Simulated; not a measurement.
Single-point calculation of Li2VRuC6N6 (charge −1) (part 1 of 2)

- system: Li2VRuC6N6 (16 atoms in the cell, total charge −1)
- method: DFT, PBE, plane waves, PAW, spin-polarised

The structure was made by a generator, so it may or may not be a known phase. Figures and captions count atoms from 1; the log counts them from 0 in places.

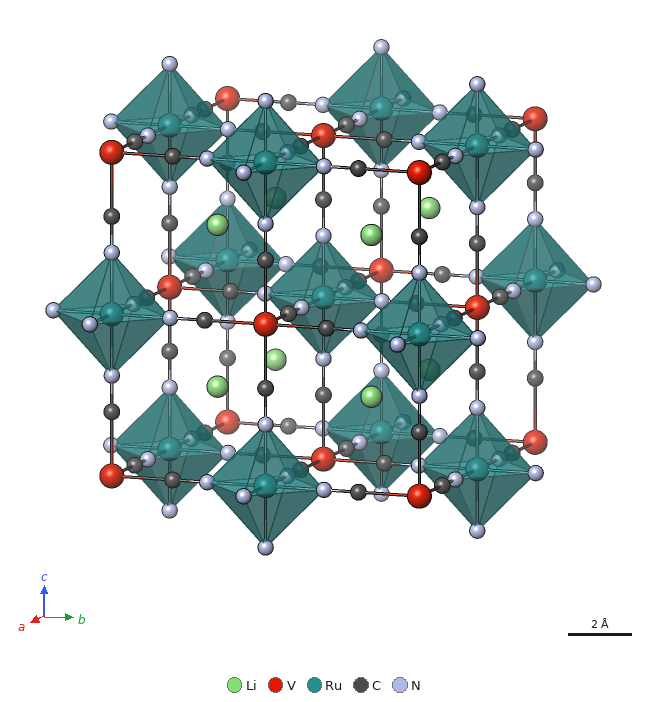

**Figure 1.** The structure (polyhedral view of the cell 4 times as large as that of the calculation, set on its symmetry axes, seen slightly off an axis; polyhedra are completed across the faces of the cell). An atom can appear more than once, as a periodic image.

Input file
```yaml
crystal:
  lattice:
    - [0.0, 5.2549704322, 5.2549704322]
    - [5.2549704322, 0.0, 5.2549704322]
    - [5.2549704322, 5.2549704322, 0.0]
  atoms:
    - { symbol: Li, position: [0.25, 0.25, 0.25] }
    - { symbol: Li, position: [0.75, 0.75, 0.75] }
    - { symbol: V, position: [0.0, 0.0, 0.0], spin: 1.7 }
    - { symbol: Ru, position: [0.5, 0.5, 0.5], spin: 0.16 }
    - { symbol: C, position: [0.8019419393, 0.1980580607, 0.1980580607] }
    - { symbol: C, position: [0.1980580607, 0.8019419393, 0.1980580607] }
    - { symbol: C, position: [0.1980580607, 0.1980580607, 0.8019419393] }
    - { symbol: C, position: [0.1980580607, 0.8019419393, 0.8019419393] }
    - { symbol: C, position: [0.8019419393, 0.1980580607, 0.8019419393] }
    - { symbol: C, position: [0.8019419393, 0.8019419393, 0.1980580607] }
    - { symbol: "N", position: [0.6897336392, 0.3102663608, 0.3102663608] }
    - { symbol: "N", position: [0.3102663608, 0.6897336392, 0.3102663608] }
    - { symbol: "N", position: [0.3102663608, 0.3102663608, 0.6897336392] }
    - { symbol: "N", position: [0.3102663608, 0.6897336392, 0.6897336392] }
    - { symbol: "N", position: [0.6897336392, 0.3102663608, 0.6897336392] }
    - { symbol: "N", position: [0.6897336392, 0.6897336392, 0.3102663608] }
basis:
  ecutwfc: 420
kpoints:
  mp_grid: { grid: [6, 6, 6] }
hamiltonian:
  xc: pbe
scf:
  occupations: { method: gaussian, width: 0.02 }
output:
  forces: true
  eigenvalues: true
  stress: true
magnetization:
  spin_polarized: true
total_charge: -1
```

Hardware: 1 thread of Intel Xeon (Granite Rapids), 16 GiB of memory available, shared host.

Launched with:
```bash
dft run input.yaml --threads 1 --pin off --max-ram 2560MiB --backend cpu --events-out ev --progress --plain --runs-dir out
```

Log
```
Engine: dft, x86_64-unknown-linux-gnu
Pseudopotentials: kind: paw
Pseudopotential: Li, paw, valence charge 3, recommended cutoff 420 eV (normal), Li.paw
Pseudopotential: V, paw, valence charge 13, recommended cutoff 420 eV (normal), V.paw
Pseudopotential: Ru, paw, valence charge 16, recommended cutoff 420 eV (normal), Ru.paw
Pseudopotential: C, paw, valence charge 4, recommended cutoff 420 eV (normal), C.paw
Pseudopotential: N, paw, valence charge 5, recommended cutoff 420 eV (normal), N.paw
Functional definition: PBE
  parameter kappa = 0.804
  parameter beta = 0.06672455060314922
  exchange = pbe_x(kappa = kappa, mu = beta*pi^2/3)
  correlation = pbe_c(beta = beta)
Crystal: 16 atoms, lattice volume = 290.229 Å³
Basis set: ecut = 420 eV, 5769 PW (Γ), exchange–correlation on 100×100×100 points (8 copies of the dense FFT grid, shifted against one another)
Bands: 62, of which v1, the nominal top of the filled ones, is band 45 counted from 1 (44 counted from 0)
Symmetry: 48 space group operations
Space group: Fm-3m (ITA 225), of the structure as read, at distance tolerance 6.6e-5 Å
Magnetic group: BNS 225.116 (UNI 1618), of the structure as read, at distance tolerance 6.6e-5 Å
k-points: 16 of 216
Non-local potential: Li, projectors of the file, l = 0: 3, l = 1: 2, l = 2: 1
Non-local potential: V, projectors of the file, l = 0: 3, l = 1: 2, l = 2: 3, l = 3: 1
Non-local potential: Ru, projectors of the file, l = 0: 3, l = 1: 2, l = 2: 2, l = 3: 1
Non-local potential: C, projectors of the file, l = 0: 2, l = 1: 2, l = 2: 1
Non-local potential: N, projectors of the file, l = 0: 2, l = 1: 2, l = 2: 1
PAW form: soft (Blöchl's): semilocal exchange-correlation on the pseudo side does not see the compensation charge
PAW one-centre angular grid: Li, 110 points (default); XC on 64 Gauss nodes
PAW one-centre angular grid: V, 590 points (default); XC on 64 Gauss nodes
PAW one-centre angular grid: Ru, 590 points (default); XC on 64 Gauss nodes
PAW one-centre angular grid: C, 110 points (default); XC on 64 Gauss nodes
PAW one-centre angular grid: N, 110 points (default); XC on 64 Gauss nodes
Starting moments: Σ|m| = 1.86 μB on 2 of 16 sites
Initial wavefunctions: pseudopotential atomic-orbital guess
Functional: x = pbe(κ = 0.804, μ = 0.2195149727645171), c = pbe(β = 0.06672455060314922)
SCF iter   1: F=—  HF=-13006.027432 eV  |F-HF|=—  |Δ(HF+E_count)|=         —  Δρ=8.40e-2 (↑7.62e-2 ↓8.40e-2)  dr2=1.87e2  dr2_m=1.02e0  M=0.500 μB ∫|m|=0.572 μB  β_m=0.30  ethr=3.10e-3  ⟨swp⟩=6.0  Hψ=7756  notcnv=0  defer=72
Mixer restart at iter 1: flushing history
preconditioner: auto → Kerker (q_TF=auto, 2.245 Å⁻¹)  [metal: Δε(μ)=0.018 eV  Ē_g=8.895 eV  σ=0.020 eV  W_gap=0.48  n_scr=58 (ndim 8)  ℏωp=16.6 eV  f_vac=0.044  D(μ)=10.56/eV (n_scr^D=64)]
spin=Collinear: Kerker preconditioning applied to the charge; magnetization (m = ρ↑ − ρ↓) channel mixes plain (no charge-response kernel on spin).
SCF iter   2: F=—  HF=-13009.651421 eV  |F-HF|=—  |Δ(HF+E_count)|=    3.62e0  Δρ=4.31e-2 (↑3.36e-2 ↓4.31e-2)  dr2=4.04e1  dr2_m=5.63e-1  M=0.500 μB ∫|m|=0.611 μB  β_m=0.39  ethr=3.10e-3  ⟨swp⟩=3.1  Hψ=4168  notcnv=0  defer=384
SCF iter   3: F=—  HF=-13005.075790 eV  |F-HF|=—  |Δ(HF+E_count)|=         —  Δρ=2.32e-2 (↑2.32e-2 ↓1.78e-2)  dr2=1.09e1  dr2_m=1.64e-1  M=1.833 μB ∫|m|=1.921 μB  β_m=0.39  ethr=3.10e-3  ⟨swp⟩=4.3  Hψ=4065  notcnv=0  defer=392
Mixer restart at iter 3: flushing history
SCF iter   4: F=—  HF=-13003.974767 eV  |F-HF|=—  |Δ(HF+E_count)|=    1.10e0  Δρ=1.67e-2 (↑1.67e-2 ↓1.32e-2)  dr2=6.04e0  dr2_m=1.11e-1  M=2.000 μB ∫|m|=2.132 μB  β_m=0.67  ethr=3.10e-3  ⟨swp⟩=2.6  Hψ=2464  notcnv=0  defer=381
SCF iter   5: F=—  HF=-13002.920114 eV  |F-HF|=—  |Δ(HF+E_count)|=    1.05e0  Δρ=6.85e-3 (↑6.85e-3 ↓5.05e-3)  dr2=7.39e-1  dr2_m=8.75e-3  M=2.017 μB ∫|m|=2.357 μB  β_m=0.77  ethr=3.10e-3  ⟨swp⟩=3.8  Hψ=3655  notcnv=0  defer=380
SCF iter   6: F=—  HF=-13003.044761 eV  |F-HF|=—  |Δ(HF+E_count)|=   1.25e-1  Δρ=2.89e-3 (↑2.56e-3 ↓2.89e-3)  dr2=2.05e-1  dr2_m=4.13e-3  M=2.139 μB ∫|m|=2.473 μB  β_m=0.89  ethr=8.21e-4  ⟨swp⟩=3.3  Hψ=3904  notcnv=0  defer=370
SCF iter   7: F=—  HF=-13003.047362 eV  |F-HF|=—  |Δ(HF+E_count)|=   2.60e-3  Δρ=1.34e-3 (↑1.31e-3 ↓1.34e-3)  dr2=2.19e-2  dr2_m=2.55e-3  M=2.244 μB ∫|m|=2.566 μB  β_m=0.94  ethr=2.28e-4  ⟨swp⟩=3.3  Hψ=2667  notcnv=0  defer=370
SCF iter   8: F=—  HF=-13003.058374 eV  |F-HF|=—  |Δ(HF+E_count)|=   1.10e-2  Δρ=1.28e-3 (↑1.28e-3 ↓8.50e-4)  dr2=2.05e-2  dr2_m=2.09e-4  M=2.249 μB ∫|m|=2.597 μB  β_m=0.97  ethr=2.44e-5  ⟨swp⟩=2.5  Hψ=3623  notcnv=0  defer=363
SCF iter   9: F=—  HF=-13003.059022 eV  |F-HF|=—  |Δ(HF+E_count)|=   6.49e-4  Δρ=1.63e-3 (↑1.63e-3 ↓6.65e-4)  dr2=1.63e-2  dr2_m=1.44e-3  M=2.235 μB ∫|m|=2.594 μB  β_m=0.80  ethr=2.28e-5  ⟨swp⟩=3.6  Hψ=3833  notcnv=0  defer=354
SCF iter  10: F=—  HF=-13003.061448 eV  |F-HF|=—  |Δ(HF+E_count)|=   2.43e-3  Δρ=7.19e-4 (↑7.19e-4 ↓3.28e-4)  dr2=3.48e-3  dr2_m=3.26e-4  M=2.240 μB ∫|m|=2.595 μB  β_m=0.90  ethr=1.81e-5  ⟨swp⟩=2.6  Hψ=2607  notcnv=0  defer=348
SCF iter  11: F=—  HF=-13003.061894 eV  |F-HF|=—  |Δ(HF+E_count)|=   4.46e-4  Δρ=2.45e-4 (↑2.45e-4 ↓1.33e-4)  dr2=3.56e-4  dr2_m=6.16e-5  M=2.240 μB ∫|m|=2.591 μB  β_m=0.93  ethr=3.87e-6  ⟨swp⟩=2.0  Hψ=2708  notcnv=0  defer=348
SCF iter  12: F=—  HF=-13003.061917 eV  |F-HF|=—  |Δ(HF+E_count)|=   2.37e-5  Δρ=9.13e-5 (↑7.53e-5 ↓9.13e-5)  dr2=1.32e-4  dr2_m=9.93e-7  M=2.241 μB ∫|m|=2.589 μB  β_m=0.93  ethr=3.96e-7  ⟨swp⟩=2.3  Hψ=3448  notcnv=0  defer=344
SCF iter  13: F=—  HF=-13003.061914 eV  |F-HF|=—  |Δ(HF+E_count)|=   3.41e-6  Δρ=3.93e-5 (↑3.93e-5 ↓3.25e-5)  dr2=1.70e-5  dr2_m=1.90e-7  M=2.241 μB ∫|m|=2.588 μB  β_m=0.93  ethr=1.46e-7  ⟨swp⟩=2.1  Hψ=2720  notcnv=0  defer=344
SCF iter  14: F=—  HF=-13003.061971 eV  |F-HF|=—  |Δ(HF+E_count)|=   5.67e-5  Δρ=2.97e-5 (↑1.45e-5 ↓2.97e-5)  dr2=1.06e-5  dr2_m=2.39e-7  M=2.242 μB ∫|m|=2.589 μB  β_m=0.96  ethr=1.89e-8  ⟨swp⟩=2.0  Hψ=2955  notcnv=0  defer=344
SCF iter  15: F=—  HF=-13003.061976 eV  |F-HF|=—  |Δ(HF+E_count)|=   4.73e-6  Δρ=9.27e-6 (↑7.86e-6 ↓9.27e-6)  dr2=1.77e-6  dr2_m=4.79e-9  M=2.242 μB ∫|m|=2.589 μB  β_m=0.98  ethr=1.18e-8  ⟨swp⟩=2.0  Hψ=2699  notcnv=0  defer=344
SCF iter  16: F=—  HF=-13003.061976 eV  |F-HF|=—  |Δ(HF+E_count)|=   7.25e-7  Δρ=3.89e-6 (↑3.89e-6 ↓3.24e-6)  dr2=2.05e-7  dr2_m=9.05e-10  M=2.243 μB ∫|m|=2.589 μB  β_m=0.98  ethr=1.97e-9  ⟨swp⟩=2.0  Hψ=2854  notcnv=0  defer=344
SCF iter  17: F=—  HF=-13003.061976 eV  |F-HF|=—  |Δ(HF+E_count)|=   5.30e-8  Δρ=1.10e-6 (↑1.10e-6 ↓5.06e-7)  dr2=1.33e-8  dr2_m=4.02e-10  M=2.243 μB ∫|m|=2.590 μB  β_m=0.99  ethr=2.28e-10  ⟨swp⟩=2.1  Hψ=2798  notcnv=0  defer=344
SCF iter  18: F=-13003.061976 eV  HF=-13003.061976 eV  |F-HF|=1.88e-9  |Δ(HF+E_count)|=   4.09e-9  Δρ=4.21e-7 (↑4.21e-7 ↓2.87e-7)  dr2=2.51e-9  dr2_m=3.20e-11  M=2.243 μB ∫|m|=2.590 μB  ethr=1.48e-11  ⟨swp⟩=10.3  Hψ=10538  notcnv=0
SCF 1 converged in 18 iterations: F = -13003.061976 eV  dr2 = 2.51e-9
  greatest PAW one-centre occupation: 1.000 electrons in one spin orbital (limit 2), on the Li atom at site 1 (counted from 0), in its partial waves of l = 0
```

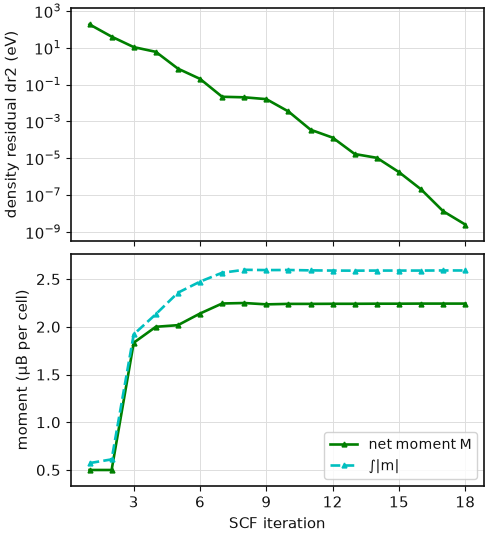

**Figure 2.** Convergence of the self-consistent field: density residual dr2 and magnetic moment against the SCF iteration. The residual falls at every step. The net moment goes from 0.5 to 2.2 μB per cell.

```
SCF converged after 18 iterations
Magnetization: 2.2426 μB (46.1213 up, 43.8787 down)
Absolute magnetization: 2.5892 μB (∫|ρ↑−ρ↓|, with the PAW one-centre terms)
Spin contamination: 0.0626 ħ² per cell (⟨S²⟩ above its minimum at these occupations)
Per-site moments (μB) at R_I (Å): [(-0.0043399308809416205, 1.549231124830027), (-0.0043399308809416205, 1.549231124830027), (1.1829841057220545, 0.8586511335908324), (0.13786371100773745, 0.8225618477915047), (-0.010408719081432913, 0.4864623219001625), (-0.010408719081432944, 0.4864623219001625), (-0.01040871908143292, 0.4864623219001625), (-0.010408719081432942, 0.48646232190016314), (-0.010408719081432965, 0.48646232190016314), (-0.010408719081432942, 0.48646232190016314), (0.03005344290464813, 0.4864623219001625), (0.030053442904648096, 0.4864623219001625), (0.030053442904648182, 0.4864623219001625), (0.030053442904648214, 0.48646232190016314), (0.03005344290464824, 0.48646232190016314), (0.030053442904648252, 0.48646232190016314)]
Free energy (F): -13003.061976 eV
Harris-Foulkes:  -13003.061976 eV  (|F-HF|=1.88e-9)
Internal energy: -13003.059760 eV  (E = F + TS)
E sigma→0 (E₀):  -13003.060868 eV
Entropy (-TS):   -0.002216 eV (-0.139 meV/atom)
Fermi energy:    4.361551 eV
```

The run behind this (16 atoms in its input) took 35 s (wall time) on one thread of Intel Xeon 6975P-C (Granite Rapids). The machine was shared, so the time is rough. The program was a development build.
